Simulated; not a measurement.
**AlFH₄O₃···H₂: density, localisation and related maps**

```yaml
atoms:
  - { symbol: Al, position_ang: [0.1540, -0.8533, 0.0818] }
  - { symbol: H, position_ang: [-1.8016, 1.8072, 0.2132] }
  - { symbol: O, position_ang: [1.1279, -1.2503, -1.2941] }
  - { symbol: O, position_ang: [-1.5277, -0.6330, -0.1814] }
  - { symbol: H, position_ang: [1.7388, 0.7725, 0.9807] }
  - { symbol: F, position_ang: [0.6430, -1.3801, 1.5938] }
  - { symbol: H, position_ang: [-1.9234, 2.5105, 0.4267] }
  - { symbol: O, position_ang: [1.1766, 0.8372, 0.1881] }
  - { symbol: H, position_ang: [0.7861, -1.8153, -1.9946] }
  - { symbol: H, position_ang: [-2.1266, -0.6663, 0.5735] }
  - { symbol: H, position_ang: [1.7533, 0.6710, -0.5877] }
```

These are results of RKS r2SCAN-D4/6-31G*, not measurements.

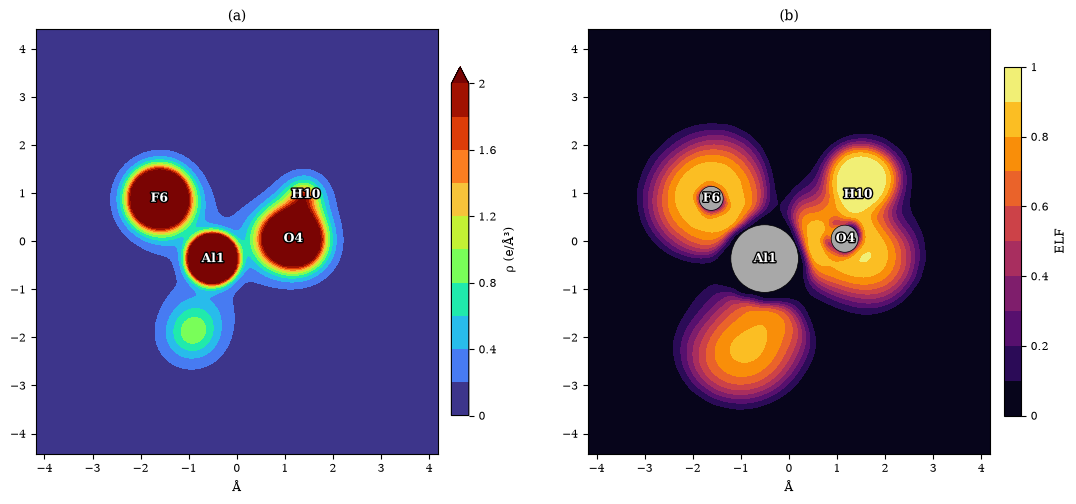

Figure 1. (a) total electron density; (b) ELF on the plane of atoms O4, Al1 and F6. Grey discs cover the atomic cores in the ELF map.

Question: Describe what can be read from this map.

Answer: The section cuts through Al, O, F and H sites. Al–F (1.67 Å): ρ at the midpoint is about 0.8 e/Å³; the ELF peaks at about 0.85 in the valence shell of F, 0.6 Å from its nucleus, and is about 0.30 at the midpoint. Al–O (1.72 Å): ρ is about 0.83 e/Å³ halfway; the ELF peaks at about 0.90 in the valence shell of O, 0.7 Å from its nucleus, and is about 0.45 at the midpoint. O–H (0.96 Å): ρ at the midpoint is about 3.5 e/Å³; the ELF climbs to about 1 towards the hydrogen, as it does in any bond to H: an ordinary covalent bond to hydrogen. The ELF also peaks beside O3, O4 and F6, away from the bonds: lone-pair regions.

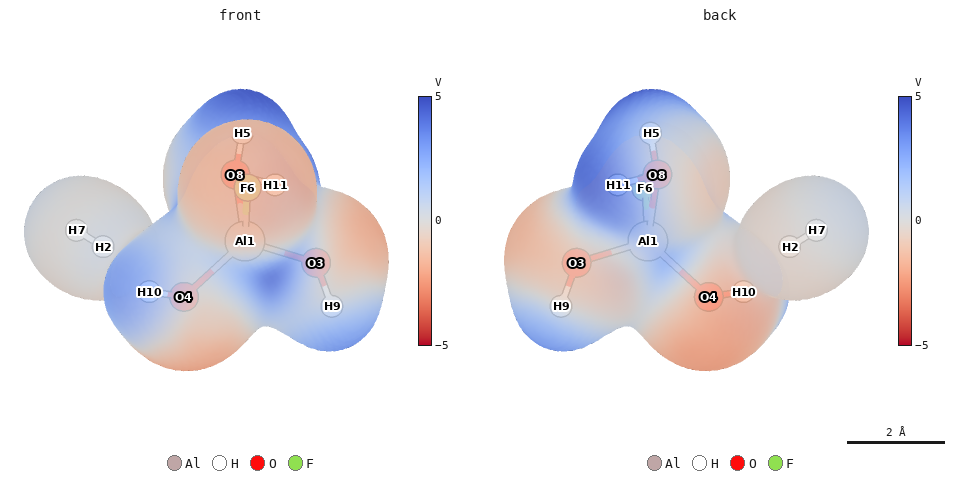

Figure 2. The electrostatic potential painted on the density surface at 0.004 e/bohr³, seen from the front and from behind; the colour scale runs from red (negative) to blue (positive).

Question: Where is the surface potential most negative and most positive?

Answer: The most negative region (about −2.2 V, or −51 kcal/mol for a unit charge) lies over O4, the most positive (about +4.4 V, or +101 kcal/mol for a unit charge) over H5. O4 is a likely acceptor of a hydrogen bond.

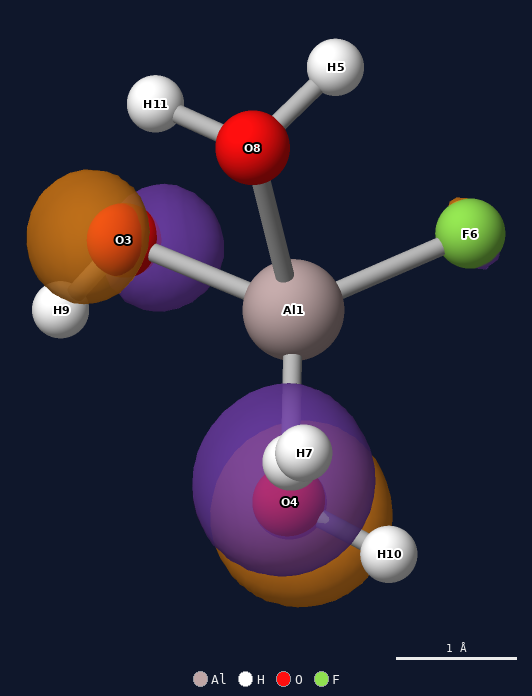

Figure 3. The HOMO at ±0.2 Å⁻³ᐟ² (orange and purple are the two phases), seen at an oblique angle.

Question: What is the character of this orbital?

Answer: Its weight (Hirshfeld) is mainly on O4 (about 65 %) and O3 (about 20 %). Its energy is −6.90 eV.

Cost: the r2SCAN-D4/6-31G* relaxation behind this (11 atoms in its input) took 2.1 min on 2 threads of Arm Neoverse V2, with a peak memory of 0.15 GiB. The command was `dft run input.yaml --threads 2 --pin off --max-ram 3072MiB --backend cpu --events-out ev --progress --plain --runs-dir out`. The host was shared, so the time is rough. The program was a development build.
